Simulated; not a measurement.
**CrWN2: one candidate of a structure search**

Where does this trial cell of CrWN2 go when cell and atoms are let free?

Program: an electronic-structure code. Level of theory: DFT PBE, scalar-relativistic, plane waves, PAW. These are calculated values, not measurements.

1 further run of the same task is left out (it didn't finish).

### Step 1. The starting structure

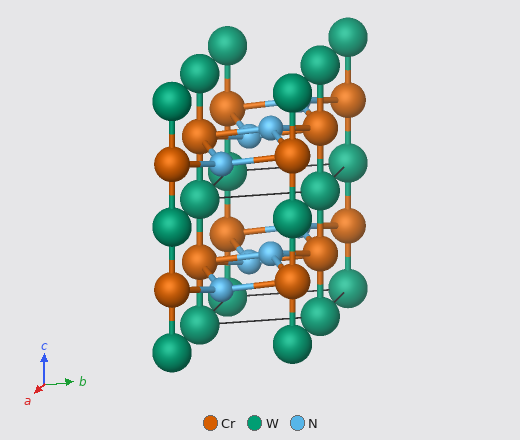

Start, viewed slightly off an axis; chromium orange, tungsten teal, nitrogen blue. 2×1×2 cells are drawn. Atoms on the faces are drawn again on the opposite ones.

Coordinates:

```
Cr W N
1.0
     4.10423    0.00000    0.00000
    -2.05212    3.55437    0.00000
     0.00000    0.00000    4.19531
Cr W N
1 1 2
Direct
  0.00000 0.00000 0.50000
  0.00000 0.00000 0.00000
  0.33333 0.66667 0.59520
  0.66667 0.33333 0.40480
```

A structure generator made this guess: random cell by space group and Wyckoff sites (P-3m1, No. 164). The dimensions are guesses.

### Step 2. Probe: one point on a coarse mesh

The input, input.yaml:

```yaml
crystal:
  lattice:
    - [4.10423484, 0.0, 0.0]
    - [-2.05211742, 3.55437163, 0.0]
    - [0.0, 0.0, 4.19531288]
  atoms:
    - { symbol: Cr, position: [0.0, 0.0, 0.5], spin: 3.0 }
    - { symbol: W, position: [0.0, 0.0, 0.0] }
    - { symbol: "N", position: [0.33333333, 0.66666667, 0.59519668] }
    - { symbol: "N", position: [0.66666667, 0.33333333, 0.40480332] }
basis:
  ecutwfc: 420
kpoints:
  mp_grid: { grid: [6, 6, 4] }
hamiltonian:
  xc: pbe
scf:
  occupations: { method: gaussian, width: 0.1 }
  lower_state_search: "off"
output:
  forces: true
  stress: true
  eigenvalues: true
  populations: true
magnetization:
  spin_polarized: true
```

Launch:

```bash
$ dft run input.yaml --threads 1 --pin off --max-ram 2560MiB --backend cpu --events-out ev --progress --plain --runs-dir out
```

Log (excerpt; [...] marks lines left out):

```text
Warning: RAYON_NUM_THREADS=1 ignored (pool sized by the plan → 1); use --threads N
[...]
Pseudopotentials: kind: paw
Pseudopotential: Cr, paw, valence charge 14, recommended cutoff 420 eV (normal), Cr.paw
Pseudopotential: W, paw, valence charge 14, recommended cutoff 420 eV (normal), W.paw
Pseudopotential: N, paw, valence charge 5, recommended cutoff 420 eV (normal), N.paw
Functional definition: PBE
[...]
Crystal: 4 atoms, lattice volume = 61.201 Å³
Basis set: ecut = 420 eV, 1191 PW (Γ), exchange–correlation on 60×60×60 points (8 copies of the dense FFT grid, shifted against one another)
Bands: 25, of which v1, the nominal top of the filled ones, is band 19 counted from 1 (18 counted from 0)
Symmetry: 12 space group operations
[...]
Fermi energy:    9.988017 eV
[...]
--- Forces (eV/Å), atoms counted from 1 ---
  atom   1  Cr    -0.00000000     0.00000000     0.00000000
  atom   2  W     -0.00000000    -0.00000000     0.00000000
  atom   3  N      0.00000000    -0.00000000     1.95601279
  atom   4  N     -0.00000000     0.00000000    -1.95601279
[...]
--- Stress (GPa, compression-positive) ---
      -41.195325       0.000000      -0.000000
        0.000000     -41.195325      -0.000000
       -0.000000      -0.000000      15.508920
  P = ⅓ Tr σ = -22.2939 GPa (-222.939 kbar)
--- Band table (eV; the first three rows and the last of 48) ---
[... band rows left out ...]
[...]
--- Löwdin populations: 4 sites ---
  site symbol       q [e]    m [muB]
     0     Cr     13.4823     0.0326
     1      W     13.1660    -0.1060
     2      N      5.5834     0.0099
     3      N      5.5834     0.0099
  spilling = 0.004864 (of n_electrons = 38.000000)
```

It took 22 s on 1 thread of Intel Xeon at 2.50GHz (Skylake/Cascade Lake), shared host; peak memory 0.4 GiB.

Site by site:

```tsv
atom	moment in the atom's sphere (μB)	Löwdin electrons
Cr1	0.03	13.48
W2	-0.05	13.17
N3	0.01	5.58
N4	0.01	5.58
```

The Löwdin counts miss 0.18 of the 38 electrons, which the atomic orbitals do not span, so they are no charges.

From the probe: pressure -22.3 GPa, largest force 1.96 eV/Å, gap on this mesh none (metal). A cheap, loose relaxation comes first.

(Part 1 of 3 ends here.)
